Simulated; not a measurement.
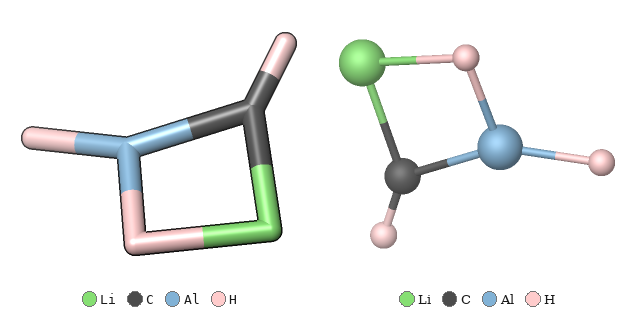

Two views of one molecule.

The species is neutral and a spin doublet.

What does the picture show?

The molecule is CH₃AlLi. This geometry has C1 symmetry. It is an open-shell species. Coordination, clear cases only: 1 Li bent.

More results for the same structure follow; atom numbers are the same in all pictures, views and colours differ. The computed structure is the end point of a PBE0-D4/def2-TZVP optimisation. No frequency run is at hand to confirm it as a minimum.

**Geometry**

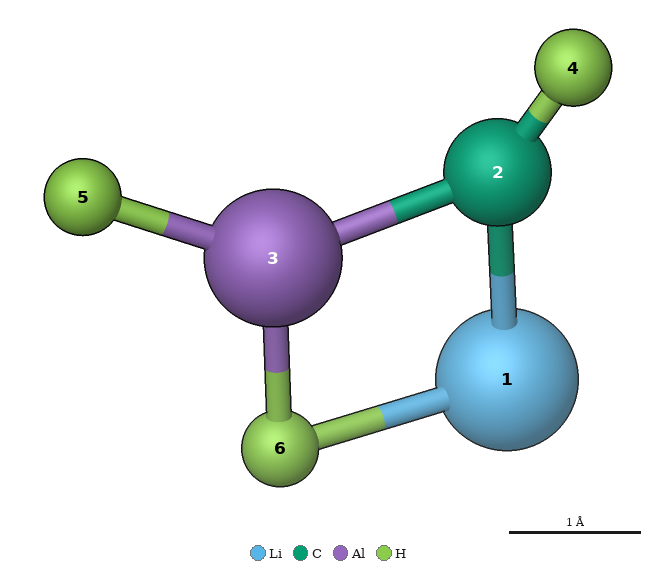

No frequency run is at hand to confirm it as a minimum.

Give these bond angles: C2–Li1–H6, Li1–C2–Al3, Li1–C2–H4, Al3–C2–H4, C2–Al3–H5, C2–Al3–H6, H5–Al3–H6, Li1–H6–Al3.

```json
{"angle": "C2–Li1–H6", "degrees": "88.2"}
{"angle": "Li1–C2–Al3", "degrees": "82.0"}
{"angle": "Li1–C2–H4", "degrees": "144.9"}
{"angle": "Al3–C2–H4", "degrees": "132.3"}
{"angle": "C2–Al3–H5", "degrees": "142.1"}
{"angle": "C2–Al3–H6", "degrees": "100.9"}
{"angle": "H5–Al3–H6", "degrees": "114.4"}
{"angle": "Li1–H6–Al3", "degrees": "88.1"}
```

**Dipole moment**

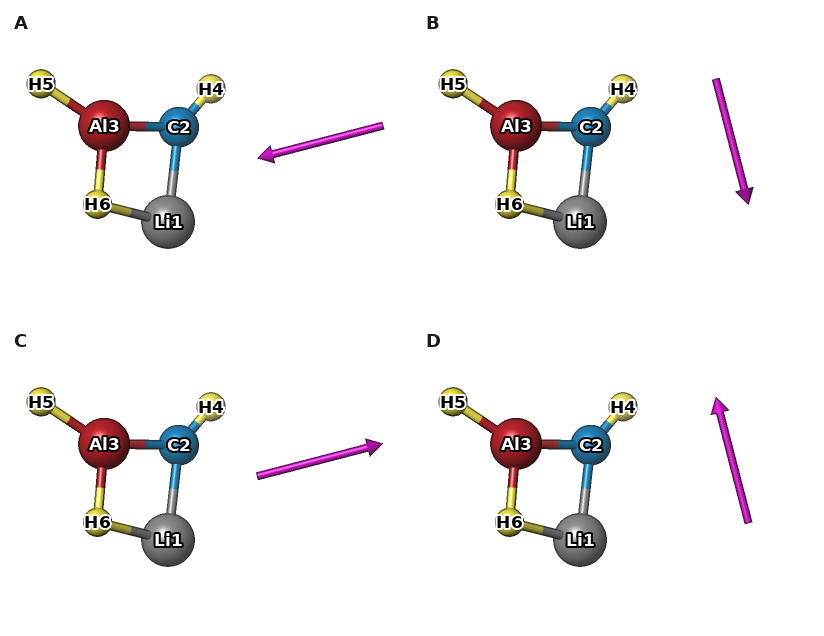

The same molecule four times, each with an arrow. No frequency run is at hand to confirm it as a minimum. Level of theory: UKS PBE0-D4/def2-TZVP.

> Which arrow points along the dipole moment, from the negative to the positive end?

B. The dipole moment is 3.86 D; it points from the side of H5 to the side of Li1 (the outermost atoms at the two ends).

**Electronic properties**

No frequency run is at hand to confirm it as a minimum. Method: UKS PBE0-D4/def2-TZVPP.

Predict the main results.

- HOMO energy (Kohn–Sham orbital): −5.29 eV
- ⟨S²⟩ of the determinant: 0.754

**Charges**

The questions are on Mulliken charges. No frequency run is at hand to confirm it as a minimum. Properties computed with UKS PBE0-D4/def2-TZVP.

> Which atom carries the highest charge (most positive or least negative)?

Li1 (0.70 e).

> And the lowest?

C2 (−0.76 e).

Give the Mulliken charges atom by atom.

| atom | value (e) |
| --- | --- |
| Li1 | 0.70 |
| C2 | −0.76 |
| Al3 | 0.31 |
| H4 | 0.13 |
| H5 | −0.11 |
| H6 | −0.25 |

Mulliken values depend strongly on the basis set and can even reverse the polarity of a bond.

Wall-clock times with 6 atoms in the input: PBE0-D4/def2-TZVPP, 3.8 s; PBE0-D4/def2-TZVP relaxation, 52 s. They ran on 2 threads of Arm Neoverse V2. Launch command: `dft run in.yaml --threads 2 --pin off --events-out ev --progress --plain --max-ram 4352MiB`. This isn't a like-for-like benchmark. The hosts were shared with other jobs. The program was a development build.
